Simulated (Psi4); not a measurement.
Run report: C$_{2}$HBF$_{2}$, polarizability calculation

- system: C$_{2}$HBF$_{2}$, SMILES C#CB(F)F
- method: CAM-B3LYP/cc-pVTZ, RKS (Psi4 1.11)

The geometry comes from this level: PBE0-D4/def2-TZVP.

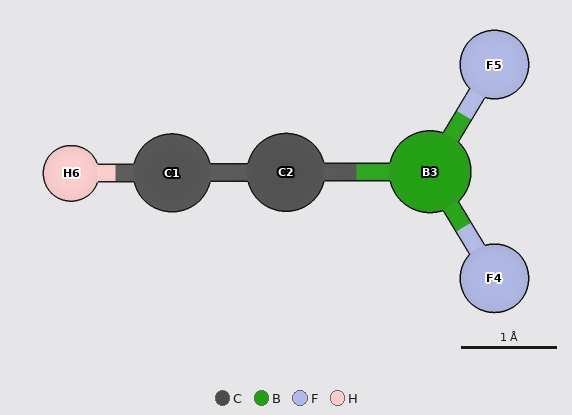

Figure 1. The input geometry (ball-and-stick view, seen on its broad side; atoms are numbered from 1 in the order of the input). Bond lengths as drawn: B–C 1.52 Å, B–F 1.32 Å, C–C 1.20 Å and C–H 1.07 Å.

Results in brief:

- outcome: converged
- total energy: −301.426813 hartree
- basis functions: 164
- HOMO: −10.27 eV
- LUMO: −0.29 eV
- dipole moment: 1.92 D
- hardware: 1 thread of Intel Xeon @ 2.50GHz (Skylake/Cascade Lake), 176 GiB of memory available, shared host
- wall time: 2.4 min
- peak memory: 1.1 GiB

Input (calc.inp):
```
memory 1.6 GB

molecule mol {
  0 1
  C     -0.883700     0.450800     1.253400
  C     -0.218600     0.106200     0.311700
  B      0.622000    -0.329200    -0.878400
  F      0.153600    -1.179500    -1.766600
  F      1.841700     0.131700    -1.054100
  H     -1.473000     0.756000     2.087900
  units angstrom
  symmetry c1
}

set basis cc-pVTZ
set reference rks
set puream true
set scf_type df
set dft_radial_points 99
set dft_spherical_points 590

e_tot, wfn = properties("cam-b3lyp", properties=['dipole_polarizabilities'], return_wfn=True)
```

Launched with:
```bash
psi4 -n 1 calc.inp calc.out
```

Output:
```
Psi4 1.11 release

   => Loading Basis Set <=

    Name: CC-PVTZ
    Role: ORBITAL
    Keyword: BASIS

         ---------------------------------------------------------
                                   SCF
                              RKS Reference
                        1 Threads,   1525 MiB Core
         ---------------------------------------------------------

  ==> Geometry <==

    Molecular point group: c1
    Full point group: C1

    Geometry (in Angstrom), charge = 0, multiplicity = 1:

       Center              X                  Y                   Z               Mass
    ------------   -----------------  -----------------  -----------------  -----------------
         C           -1.289612410883     0.668122238856     1.825912875598    12.000000000000
         C           -0.624512410883     0.323522238856     0.884212875598    12.000000000000
         B            0.216087589117    -0.111877761144    -0.305887124402    11.009305360000
         F           -0.252312410883    -0.962177761144    -1.194087124402    18.998403162730
         F            1.435787589117     0.349022238856    -0.481587124402    18.998403162730
         H           -1.878912410883     0.973322238856     2.660412875598     1.007825032230

  Running in c1 symmetry.

  Rotational constants: A =      0.34957  B =      0.12259  C =      0.09076 [cm^-1]
  Rotational constants: A =  10479.93473  B =   3675.05429  C =   2720.90138 [MHz]
  Nuclear repulsion =  133.521777161654995

  Charge       = 0
  Multiplicity = 1
  Electrons    = 36
  Nalpha       = 18
  Nbeta        = 18

  ==> Algorithm <==

  SCF Algorithm Type is DF.
  DIIS enabled.
  MOM disabled.
  Fractional occupation disabled.
  Guess Type is SAD.
  Energy threshold   = 1.00e-06
  Density threshold  = 1.00e-06
  Integral threshold = 1.00e-12

  ==> Primary Basis <==

  Basis Set: CC-PVTZ
    Blend: CC-PVTZ
    Number of shells: 56
    Number of basis functions: 164
    Number of Cartesian functions: 190
    Spherical Harmonics?: true
    Max angular momentum: 3

  ==> DFT Potential <==

   => LibXC <=

    Version 7.1.2

   => Composite Functional: CAM-B3LYP <=

    CAM-B3LYP Hyb-GGA Exchange-Correlation Functional

    Deriv               =              1
    GGA                 =           TRUE
    Meta                =          FALSE

    Exchange Hybrid     =           TRUE
    MP2 Hybrid          =          FALSE

   => Exchange Functionals <=

    0.3500         Becke 88 [omega = 0.3300]
    0.4600   Short-range recipe for B88 functional - erf [omega = 0.3300]

   => Exact (HF) Exchange <=

    0.4600            HF,LR [omega = 0.3300]
    0.1900               HF

   => Correlation Functionals <=

    0.1900   Vosko, Wilk & Nusair (VWN5)
    0.8100   Lee, Yang & Parr

   => LibXC Density Thresholds  <==

    XC_HYB_GGA_XC_CAM_B3LYP:  1.00E-14

   => Molecular Quadrature <=

    Radial Scheme          =       TREUTLER
    Pruning Scheme         =           NONE
    Nuclear Scheme         =       TREUTLER

    Blocking Scheme        =         OCTREE
    BS radius alpha        =              1
    Pruning alpha          =              1
    Radial Points          =             99
    Spherical Points       =            590
    Total Points           =         336472
    Total Blocks           =           2489
    Max Points             =            256
    Max Functions          =            160
    Weights Tolerance      =       1.00E-15

   => Loading Basis Set <=

    Name: (CC-PVTZ AUX)
    Role: JKFIT
    Keyword: DF_BASIS_SCF

  ==> Integral Setup <==

  DFHelper Memory: AOs need 0.250 GiB; user supplied 0.250 GiB.
  SCF_SUBTYPE=INCORE selected. In-core MEM_DF algorithm will be used.
  Using in-core AOs.

  ==> MemDFJK: Density-Fitted J/K Matrices <==

    J tasked:                   Yes
    K tasked:                   Yes
    wK tasked:                  Yes
    Omega:                3.300E-01
    Memory [MiB]:               255
    Algorithm:                 Core
    Schwarz Cutoff:           1E-12
    Mask sparsity (%):       4.9673
    Fitting Condition:        1E-10

   => Auxiliary Basis Set <=

  Basis Set: (CC-PVTZ AUX)
    Blend: CC-PVTZ-JKFIT
    Number of shells: 135
    Number of basis functions: 425
    Number of Cartesian functions: 515
    Spherical Harmonics?: true
    Max angular momentum: 4

  Cached 50.0% of DFT collocation blocks in 0.577 [GiB].

  Minimum eigenvalue in the overlap matrix is 8.8307364241E-05.
  Reciprocal condition number of the overlap matrix is 1.6182436923E-05.
    Using symmetric orthogonalization.

  ==> Pre-Iterations <==

  SCF Guess: Superposition of Atomic Densities via on-the-fly atomic UHF (no occupation information).

   -------------------------
    Irrep   Nso     Nmo
   -------------------------
     A        164     164
   -------------------------
    Total     164     164
   -------------------------

  ==> Iterations <==

                           Total Energy        Delta E     RMS |[F,P]|

   @DF-RKS iter SAD:  -300.35962596178888   -3.00360e+02   0.00000e+00
   @DF-RKS iter   1:  -301.24805217278259   -8.88426e-01   4.16682e-03 ADIIS/DIIS
   @DF-RKS iter   2:  -301.28468059478774   -3.66284e-02   3.93428e-03 ADIIS/DIIS
   @DF-RKS iter   3:  -301.42372049481736   -1.39040e-01   5.50952e-04 ADIIS/DIIS
   @DF-RKS iter   4:  -301.42647781060049   -2.75732e-03   1.62451e-04 ADIIS/DIIS
   @DF-RKS iter   5:  -301.42675142662904   -2.73616e-04   7.31900e-05 DIIS
   @DF-RKS iter   6:  -301.42681109160912   -5.96650e-05   1.31220e-05 DIIS
   @DF-RKS iter   7:  -301.42681321719328   -2.12558e-06   1.87322e-06 DIIS
   @DF-RKS iter   8:  -301.42681334006392   -1.22871e-07   5.16334e-07 DIIS
  Energy and wave function converged.

  ==> Post-Iterations <==

   Electrons on quadrature grid:
      Ntotal   =   35.9999995920 ; deviation = -4.080e-07

    Orbital Energies [Eh]
    ---------------------

    Doubly Occupied:

       1A    -24.784346     2A    -24.784301     3A    -10.282531
       4A    -10.259946     5A     -6.948068     6A     -1.334432
       7A     -1.304558     8A     -0.857802     9A     -0.690226
      10A     -0.648324    11A     -0.622609    12A     -0.603252
      13A     -0.581137    14A     -0.522585    15A     -0.508737
      16A     -0.499594    17A     -0.384139    18A     -0.377533

    Virtual:

      19A     -0.010699    20A      0.053665    21A      0.091064
      22A      0.108021    23A      0.146538    24A      0.152050
      25A      0.187205    26A      0.218265    27A      0.285088
      28A      0.303227    29A      0.357173    30A      0.366819
      31A      0.429392    32A      0.433784    33A      0.460002
      34A      0.485256    35A      0.504310    36A      0.519686
      37A      0.523786    38A      0.563263    39A      0.584869
      40A      0.671327    41A      0.679775    42A      0.681106
      43A      0.696490    44A      0.771421    45A      0.861590
      46A      0.876723    47A      0.878419    48A      0.888856
      49A      0.925808    50A      0.940436    51A      0.941905
      52A      0.950770    53A      1.048307    54A      1.061477
      55A      1.067876    56A      1.176656    57A      1.181541
      58A      1.223377    59A      1.291433    60A      1.316619
      61A      1.320168    62A      1.416939    63A      1.431032
      64A      1.467457    65A      1.561467    66A      1.681625
      67A      1.693802    68A      1.779752    69A      1.784491
      70A      1.826271    71A      1.834620    72A      1.876445
      73A      1.928112    74A      1.941763    75A      1.992544
      76A      2.015015    77A      2.101050    78A      2.150973
      79A      2.173702    80A      2.269152    81A      2.310646
      82A      2.338416    83A      2.456589    84A      2.468320
      85A      2.483902    86A      2.540827    87A      2.549697
      88A      2.578354    89A      2.621886    90A      2.666745
      91A      2.687720    92A      2.692458    93A      2.768623
      94A      2.865789    95A      2.898257    96A      2.923470
      97A      2.938444    98A      2.955749    99A      2.973402
     100A      2.995491   101A      3.013662   102A      3.022542
     103A      3.025988   104A      3.037773   105A      3.074273
     106A      3.104944   107A      3.154648   108A      3.189028
     109A      3.214859   110A      3.238892   111A      3.315865
     112A      3.346928   113A      3.468977   114A      3.536746
     115A      3.706343   116A      3.797670   117A      3.914999
     118A      4.044456   119A      4.087700   120A      4.140572
     121A      4.179859   122A      4.488041   123A      4.701575
     124A      4.777838   125A      4.833792   126A      4.851163
     127A      4.921459   128A      4.952292   129A      5.232432
     130A      5.475255   131A      5.542897   132A      5.639268
     133A      5.778247   134A      5.968252   135A      6.155305
     136A      6.900558   137A      6.906302   138A      6.925288
     139A      6.929317   140A      6.964747   141A      7.059870
     142A      7.062992   143A      7.065556   144A      7.100099
     145A      7.170971   146A      7.194864   147A      7.225474
     148A      7.361208   149A      7.585816   150A      8.002919
     151A      8.361429   152A      8.455934   153A      8.457898
     154A      8.500511   155A      8.649242   156A      8.836849
     157A      8.844623   158A      8.868274   159A      9.002546
     160A      9.180410   161A      9.551301   162A     11.405210
     163A     12.060739   164A     16.238043

    Final Occupation by Irrep:
              A
    DOCC [    18 ]
    NA   [    18 ]
    NB   [    18 ]

  @DF-RKS Final Energy:  -301.42681334006392

   => Energetics <=

    Nuclear Repulsion Energy =            133.5217771616549953
    One-Electron Energy =                -679.6106257164585713
    Two-Electron Energy =                 271.3178182711678232
    DFT Exchange-Correlation Energy =     -26.6557830564281453
    Empirical Dispersion Energy =           0.0000000000000000
    VV10 Nonlocal Energy =                  0.0000000000000000
    Total Energy =                       -301.4268133400639158

Computation Completed

Properties will be evaluated at   0.000000,   0.000000,   0.000000 [a0]

Properties computed using the CAM-B3LYP density matrix

 Multipole Moments:

 ------------------------------------------------------------------------------------
     Multipole            Electronic (a.u.)      Nuclear  (a.u.)        Total (a.u.)
 ------------------------------------------------------------------------------------

 L = 1.  Multiply by 2.5417464519 to convert [e a0] to [Debye]
 Dipole X            :          2.6674298           -3.0839325           -0.4165027
 Dipole Y            :         -1.3815720            1.5975756            0.2160036
 Dipole Z            :         -3.7764553            4.3665212            0.5900659
 Magnitude           :                                                    0.7538632

 ------------------------------------------------------------------------------------

         ---------------------------------------------------------
                       CPSCF Linear Response Solver
         ---------------------------------------------------------

   ==> Requested Responses <==

    Dipole polarizabilities

   ==> Coupled-Perturbed RKS Solver <==

    Maxiter             =         100
    Convergence         =   1.000E-06
    Number of equations =           3
   -----------------------------------------------------
     Iter   Residual RMS      Max RMS  Remain  Time [s]
   -----------------------------------------------------
    Guess      2.480e+00    2.572e+00       3         7
        1      1.206e+00    1.333e+00       3        14
        2      3.458e-01    3.644e-01       3        21
        3      1.416e-01    1.530e-01       3        29
        4      3.705e-02    3.789e-02       3        38
        5      8.745e-03    9.608e-03       3        46
        6      3.924e-03    4.665e-03       3        58
        7      1.527e-03    1.987e-03       3        66
        8      5.342e-04    6.766e-04       3        72
        9      1.870e-04    2.164e-04       3        80
       10      3.280e-05    3.766e-05       3        90
       11      6.051e-06    6.495e-06       3        97
       12      1.439e-06    1.571e-06       3       103
       13      6.335e-07    7.185e-07       0       111
   -----------------------------------------------------

    Solver has converged.

   ==> Response Properties <==

    => Dipole polarizabilities <=

              X          Y          Z
    ----- ---------- ---------- ----------
      X     31.70254   -2.43780  -10.81668
      Y     -2.43780   24.61183    6.93928
      Z    -10.81668    6.93928   38.10213

	total time  =        139 seconds =       2.32 minutes

    Psi4 run time: 0:02:18.94
```

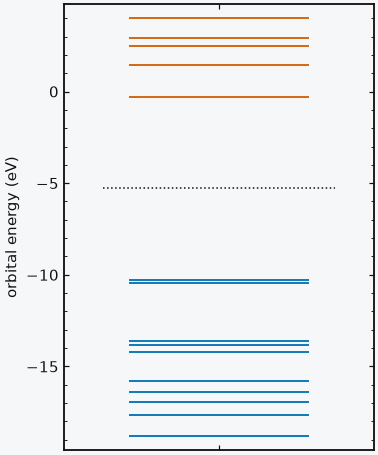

Figure 2. Orbital energies near the frontier; the dotted line parts filled from empty levels, and levels within 0.02 eV of each other stand side by side. Highest filled −10.27 eV, lowest empty −0.29 eV, 9.98 eV apart.
